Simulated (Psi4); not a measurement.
# revB3LYP/pcseg-2 (density fitting, ddPCM dichloromethane, dft radial scheme treutler) run of [S2]2− ([S2]2-)

Wanted: energy and one-electron properties of [S2]2− ([S2]2-). 

The results are computed with Psi4 1.11.

6 further runs of the same task are left out: 3 that didn't finish, 3 set aside as unsound or not needed.

### Step 1. Starting point

The species is [S2]2− (2 atoms), meant as a singlet with charge -2. Geometry: relaxed at GFN2-xTB.

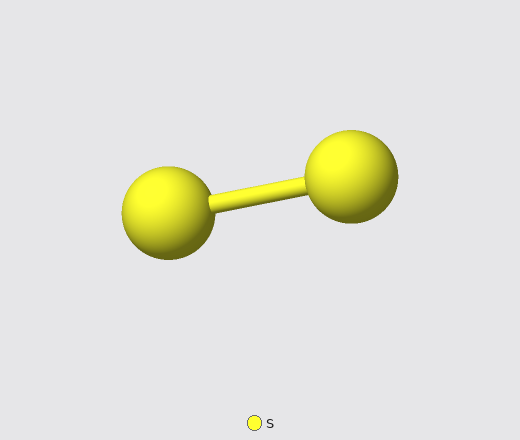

Viewed from a chosen angle; sulfur yellow.

### Step 2. Energy and one-electron properties at revB3LYP/pcseg-2 (density fitting, ddPCM dichloromethane, dft radial scheme treutler)

Input file input.dat:

```
memory 1.6 GB

molecule m {
  -2 1
  S      0.701260    -0.595700    -0.444390
  S     -0.701260     0.595700     0.444390
  units angstrom
  symmetry c1
}

set {
  reference          rks
  scf_type           df
  dft_radial_scheme  treutler
  maxiter            150
  level_shift        0.3
  level_shift_cutoff 1e-09
  d_convergence      1e-06
  ddx                true
  ddx_model          pcm
  ddx_solvent        dichloromethane
  ddx_radii_set      uff
}

energy_value, wavefunction = energy('revb3lyp/pcseg-2', return_wfn=True)
oeprop(wavefunction, 'WIBERG_LOWDIN_INDICES', 'ESP_AT_NUCLEI', 'MBIS_CHARGES')
```

Started as:

```sh
psi4 input.dat output.dat -n 1
```

output.dat:

```text
[...]
  Running in c1 symmetry.
[...]
  Nuclear repulsion =   66.288576409946231
[...]
  Multiplicity = 1
[...]
  Nalpha       = 17
  Nbeta        = 17
[...]
    Number of basis functions: 68
[...]
   @DF-RKS iter   1:  -796.14286629856485   -3.18464e-01   9.79902e-03 ADIIS/DIIS/SHIFT
[...]
   @DF-RKS iter  10:  -796.42222819732626   -2.28360e-08   9.58613e-07 DIIS/SHIFT
[...]
    Orbital Energies [Eh]
    ---------------------
    Doubly Occupied:
       1A    -88.670450     2A    -88.670449     3A     -7.782783
       4A     -7.782701     5A     -5.748290     6A     -5.747960
       7A     -5.740551     8A     -5.740551     9A     -5.740529
      10A     -5.740529    11A     -0.625987    12A     -0.454723
      13A     -0.224376    14A     -0.195946    15A     -0.195946
      16A     -0.087038    17A     -0.087038
[...]
  @DF-RKS Final Energy:  -796.42222819732626
   => Energetics <=
    Nuclear Repulsion Energy =             66.2885764099462307
    One-Electron Energy =               -1248.8351478747374586
    Two-Electron Energy =                 428.0064813528323384
    DFT Exchange-Correlation Energy =     -41.5334933593505369
    Empirical Dispersion Energy =           0.0000000000000000
    VV10 Nonlocal Energy =                  0.0000000000000000
    DD Solvation Energy =                 -0.3486447260168205
    Total Energy =                       -796.4222281973262625
[...]
 Multipole Moments:
 ------------------------------------------------------------------------------------
     Multipole            Electronic (a.u.)      Nuclear  (a.u.)        Total (a.u.)
 ------------------------------------------------------------------------------------
 L = 1.  Multiply by 2.5417464519 to convert [e a0] to [Debye]
 Dipole X            :         -0.0000000            0.0000000           -0.0000000
 Dipole Y            :         -0.0000000            0.0000000           -0.0000000
 Dipole Z            :         -0.0000000            0.0000000           -0.0000000
 Magnitude           :                                                    0.0000000
[...]
```

It took 4.2 s on 1 thread of Intel Xeon Platinum 8488C (Sapphire Rapids), shared host; peak memory 0.29 GiB.

Atomic charges (e):

| atom | MBIS |
| --- | --- |
| S1 | -1.000 |
| S2 | -1.000 |

### Step 3. Outcome

Level: revB3LYP/pcseg-2 (density fitting, ddPCM dichloromethane, dft radial scheme treutler).

| quantity | value |
| --- | --- |
| total energy | -796.42223 Eh |
| HOMO energy | -2.37 eV |
| solvent term in the energy | -915.4 kJ/mol |
